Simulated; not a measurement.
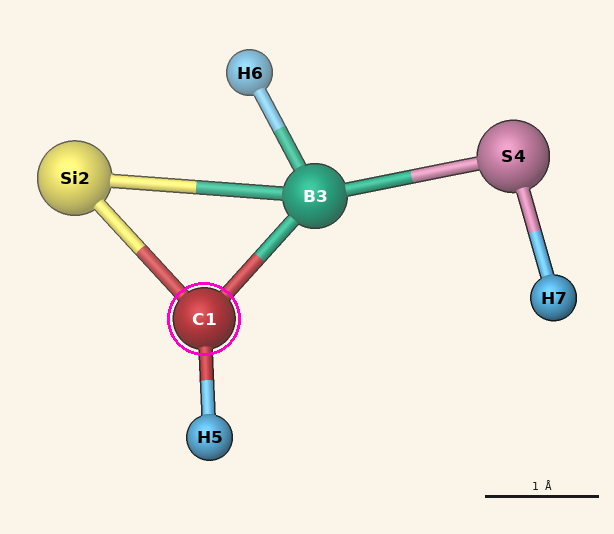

Orthographic view. Distant atoms are faded towards the background colour. The computed structure is the end point of a PBE-D4/def2-SVP optimisation. No frequency run is at hand to confirm it as a minimum.

Which atoms are bonded to the circled atom?

Answer. The circled atom is C1; it is bonded to Si2, B3, H5.

What is the shortest path along bonds from the circled atom to H7?

Answer. C1–B3–S4–H7, 3 bonds; through space the two are 3.14 Å apart.

Which two atoms are farthest apart in space?

Answer. Si2 and H7, 4.49 Å.

Time and hardware: the run behind this (7 atoms in its input) took 10 s of wall time on 2 threads of Intel Xeon Platinum 8488C. The host was shared with other jobs. The program was a development build.
